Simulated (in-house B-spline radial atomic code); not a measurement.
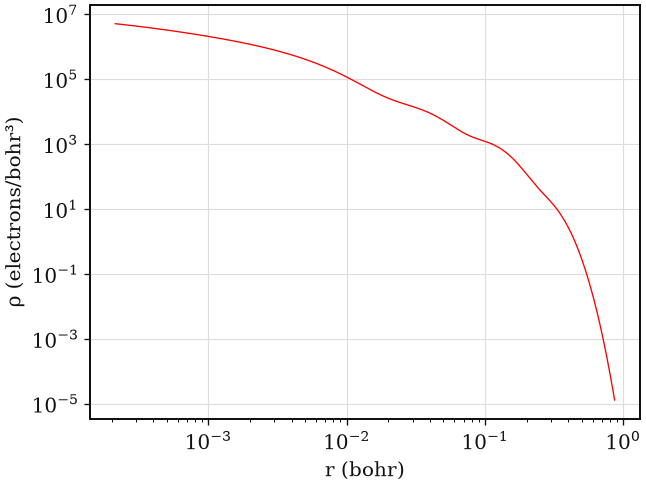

Pu⁶³⁺ (Z = 94, 31 electrons); electrons: [Ar] 3d10 4s2 4p1 (open shells shared over both j by 2j + 1). Method: Dirac-Hartree-Fock, average of configuration, Fermi nucleus, basis-set limit; computed with an in-house B-spline radial code.

```
Z = 94
electrons = 31.0
configuration = [Ar] 3d10 4s2 4p1
hamiltonian = dirac
method = hf
spin_polarised = False
nucleus = fermi
rms_radius = 5.8948
mass_number = 244
atomic_mass = 244.064204401
speed_of_light = 137.035999084
```

The plot shows the electron density ρ(r) on a logarithmic scale.

What does the plot show?

The density falls from 5.0×10⁶ electrons/bohr³ at the inner end (r = 0.00021 bohr) to 0.001 at r = 0.714 bohr, a common measure of the size of an atom or ion. The steps in the slope mark the shells; the radial density has its minima at 0.018 and 0.075 bohr.

Run time: a run of the calculation behind this took 0.66 s of wall time on one thread (processor not recorded).
